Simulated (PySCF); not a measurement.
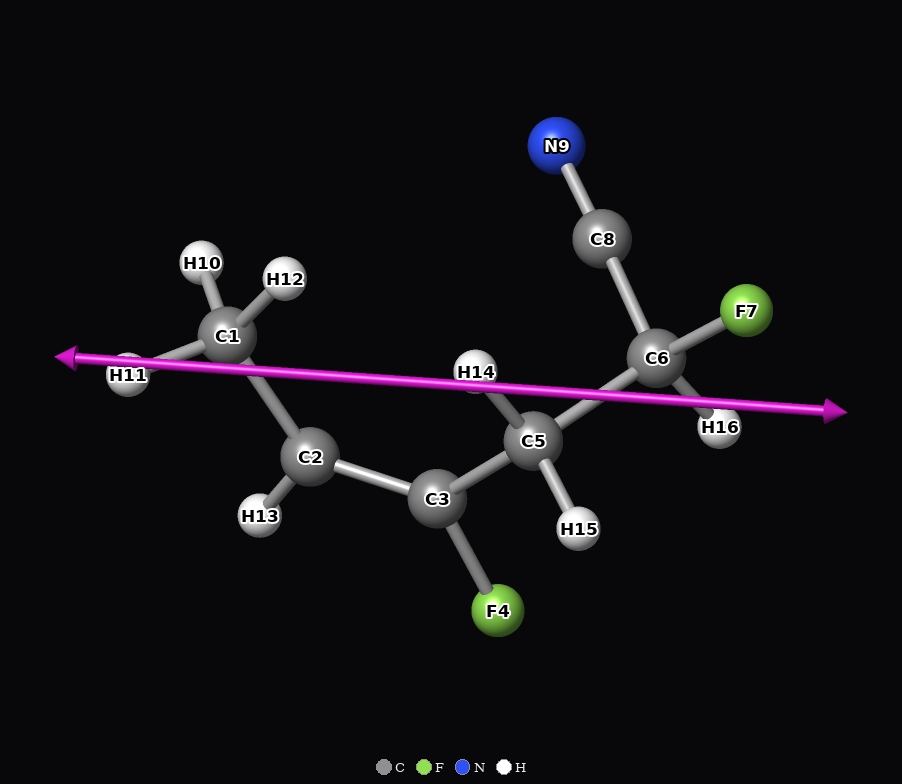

The double arrow shows the direction of the transition dipole to excited singlet state 3 (its length means nothing). Computed geometry: GFN2-xTB optimisation. No frequency run is at hand to confirm it as a minimum. Level of theory: TDDFT PBE0/def2-SVPD, vertical, gas phase, core orbitals frozen in the response (PySCF 2.14.0).

Question: How is the transition polarised?

Answer: Close to the long direction C1···F7.

Question: Give its energy, strength and character.

Answer: 7.01 eV (177 nm), oscillator strength 0.17, mainly HOMO → LUMO+1 (weight 0.60); transition dipole 2.50 D.

The TDDFT PBE0/def2-SVPD run behind this (16 atoms in its input) took 90 s of wall time on one thread of Arm Neoverse N1, with a peak memory of 0.96 GiB. The host was shared with other jobs.
